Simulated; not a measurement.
# CH$_{3}$ClGeO: what the fields show

```json
{"atom": "Cl", "x (Å)": "-0.5052", "y (Å)": "-1.6142", "z (Å)": "1.6358"}
{"atom": "C", "x (Å)": "0.4687", "y (Å)": "-0.6710", "z (Å)": "0.4446"}
{"atom": "O", "x (Å)": "0.1716", "y (Å)": "-0.8672", "z (Å)": "-0.8755"}
{"atom": "Ge", "x (Å)": "-0.3038", "y (Å)": "0.8922", "z (Å)": "-0.3858"}
{"atom": "H", "x (Å)": "1.5255", "y (Å)": "-0.7362", "z (Å)": "0.7425"}
{"atom": "H", "x (Å)": "-1.8252", "y (Å)": "1.0420", "z (Å)": "-0.4064"}
{"atom": "H", "x (Å)": "0.5298", "y (Å)": "1.8865", "z (Å)": "-1.2007"}
```

Method: UKS B3LYP-D4/def2-SVP.

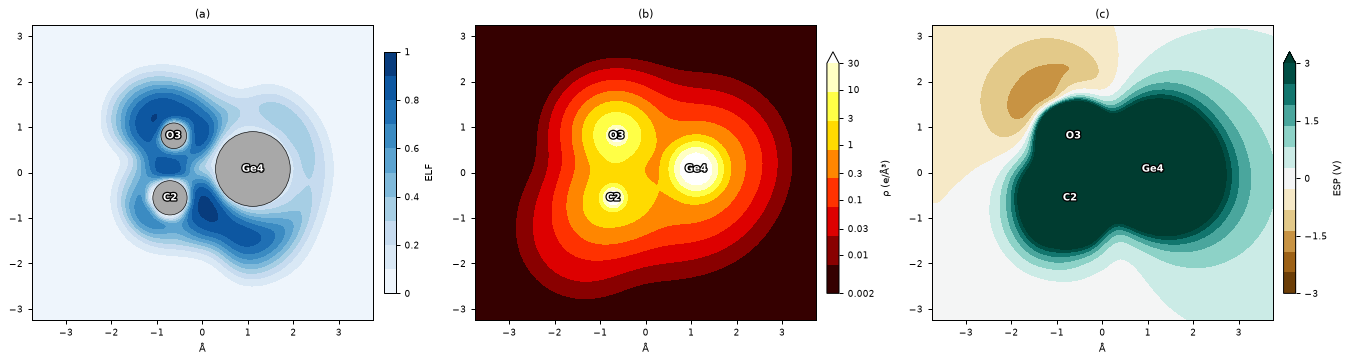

Figure 1. (a) ELF; (b) electron density; (c) electrostatic potential on the plane of atoms C2, O3 and Ge4. Grey discs cover the atomic cores in the ELF map.

**Read the bonding off the picture.**

The section cuts through C, O and Ge sites.
C–O (1.37 Å): ρ at the midpoint is about 2.3 e/Å³, with its minimum of 2 e/Å³ about 0.5 Å from C; the ELF peaks at about 0.85 between the atoms, as expected for a shared but strongly polarised pair.
Ge–O (1.89 Å): ρ is about 0.73 e/Å³ halfway; the ELF peaks at about 0.80 in the valence shell of O, 0.6 Å from its nucleus, and is about 0.25 at the midpoint.
C–Ge (1.93 Å): ρ is about 0.81 e/Å³ halfway; the ELF peaks at about 0.80 in the valence shell of C, 0.7 Å from its nucleus, and is about 0.50 at the midpoint.
The ELF also peaks beside O3, away from the bonds: lone-pair regions.
In this plane, outside the dense part of the molecule, the potential is most negative (−1.8 V) near O3.

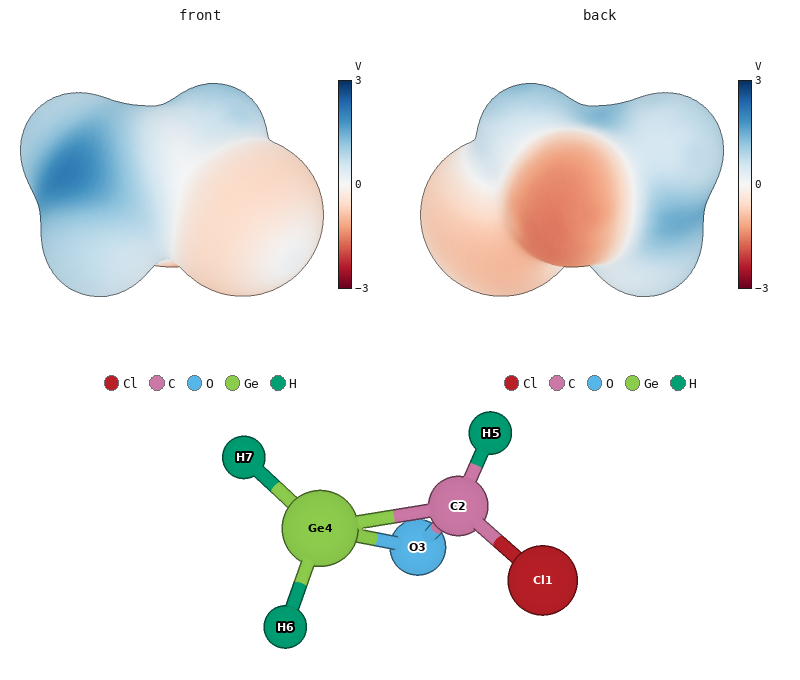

Figure 2. The molecular electrostatic potential painted on the density surface at 0.002 e/bohr³, seen from the front and from behind; red is negative and blue positive. The bare structure is drawn below in the same view.

**Describe the electrostatic potential map.**

The most negative region (about −1.6 V) lies over O3, the most positive (about +2.0 V) over Ge4. O3 is a likely acceptor of a hydrogen bond.

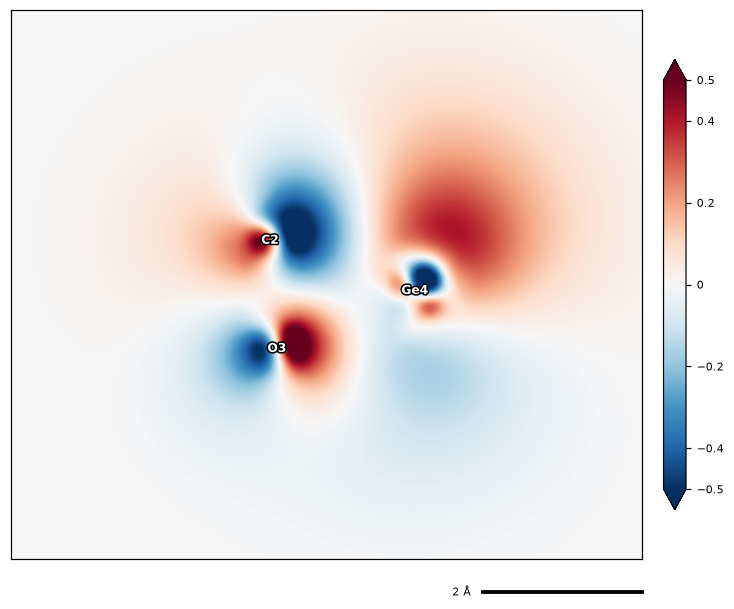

Figure 3. The LUMO on the plane of atoms O3, C2 and Ge4 (values in Å⁻³ᐟ²; the overall sign is arbitrary).

**Describe this orbital and give its energy.**

By Hirshfeld shares it lies mainly on Ge4 (about 55 %), C2 (about 15 %), O3 (about 10 %), H7 (about 5 %) and H6 (about 5 %). Its energy is −1.51 eV.

Cost: the B3LYP-D4/def2-SVP relaxation behind this (7 atoms in its input) took 75 s on 2 threads of AMD EPYC 7571, with a peak memory of 0.32 GiB. Command: `dft run input.yaml --threads 2 --pin off --max-ram 3072MiB --backend cpu --events-out ev --progress --plain --runs-dir out`. The host was shared, and the program was a development build.
